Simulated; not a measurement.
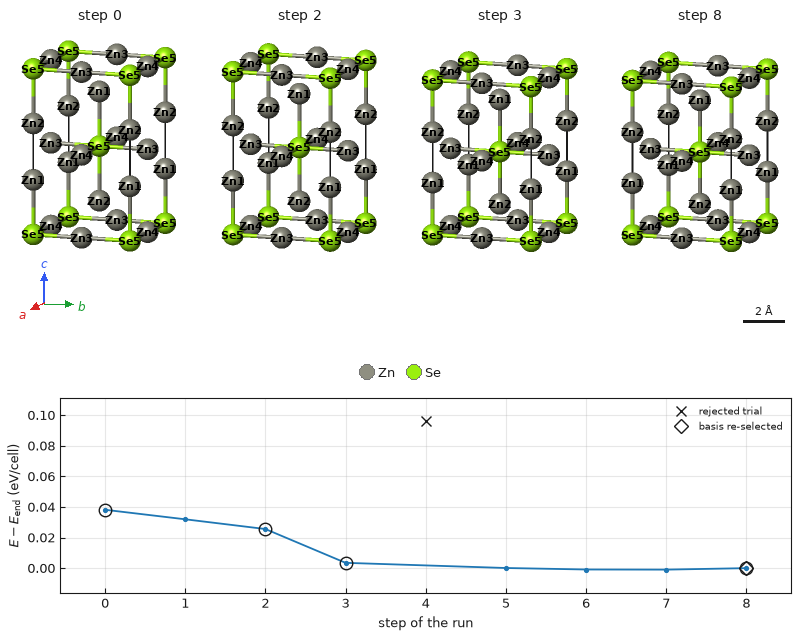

Frames of a relaxation of crystalline Zn₄Se (a generated structure, set up in I4/mmm), marked on the history of the run. Style: ball-and-stick. Shown: the conventional cell (2 times the calculation's cell), slightly off an axis. Lengths and directions refer to the drawn axes.

Computed with an electronic-structure code, DFT PBE, scalar-relativistic, plane waves, PAW.

Input
```yaml
crystal:
  lattice:
    - [-2.538488836, 2.538488836, 4.1536019833]
    - [2.538488836, -2.538488836, 4.1536019833]
    - [2.538488836, 2.538488836, -4.1536019833]
  atoms:
    - { symbol: Zn, position: [0.3297140984, 0.3297140984, 0.0] }
    - { symbol: Zn, position: [0.6702859016, 0.6702859016, 0.0] }
    - { symbol: Zn, position: [0.5, 0.0, 0.5] }
    - { symbol: Zn, position: [0.0, 0.5, 0.5] }
    - { symbol: Se, position: [0.0, 0.0, 0.0] }
basis:
  ecutwfc: 420
kpoints:
  mp_grid: { grid: [10, 10, 10] }
hamiltonian:
  xc: pbe
scf:
  occupations: { method: gaussian, width: 0.1 }
output:
  forces: true
  stress: true
  eigenvalues: true
relax:
  adjacent_minimum: "off"
  f_tol: 0.01
  max_steps: 80
  cell: { stress_tol: 0.05 }
```

Launched with:
```bash
dft run input.yaml --threads 1 --pin off --max-ram 2560MiB --backend cpu --events-out ev --progress --plain --runs-dir out
```

### What happens along the run?

The largest moves relative to the cell, 0.040 Å, are those of Zn1 and Zn2. Zn1 goes along +c. Se stays in place. The volume changes by −2.6 %, with a = b 5.077 → 5.190 Å (+2.2 %), c 8.307 → 7.741 Å (−6.8 %). Near-neighbour distances that change, for instance: Zn1–Se5 2.739 → 2.592 Å, Zn3–Se5 2.538 → 2.595 Å. The space group stays I4/mmm (No. 139). Over 6 accepted moves (8 points after the start) the energy falls by 38.2 meV per cell of the calculation. The largest force component goes from 0.0028 to 0.0047 eV/Å. Pressure: −0.01 GPa at the start and 0.01 GPa at the end. The line search rejected the trial step at point 4 of the run, counted from 0. At 1 point the geometry stayed and the basis and grid were re-selected for the new cell (energy shift of 1.0 meV per cell of the calculation at most each time). Energy changes below include the shifts from bases selected anew. From step 0 to 2: volume −0.6 %, energy −12.6 meV per cell of the calculation. From step 2 to 3: Zn atoms move most (0.05 Å), volume −2.7 %, energy −22.1 meV per cell of the calculation. From step 3 to 8: Zn atoms move most (0.02 Å), volume +0.7 %, energy −3.5 meV per cell of the calculation.

The PBE cell relaxation behind this (5 atoms in its input) took 5 min of wall time on one thread of Arm Neoverse V2, with a peak memory of 0.6 GiB. The host was shared, so the time is rough. The program was a development build.
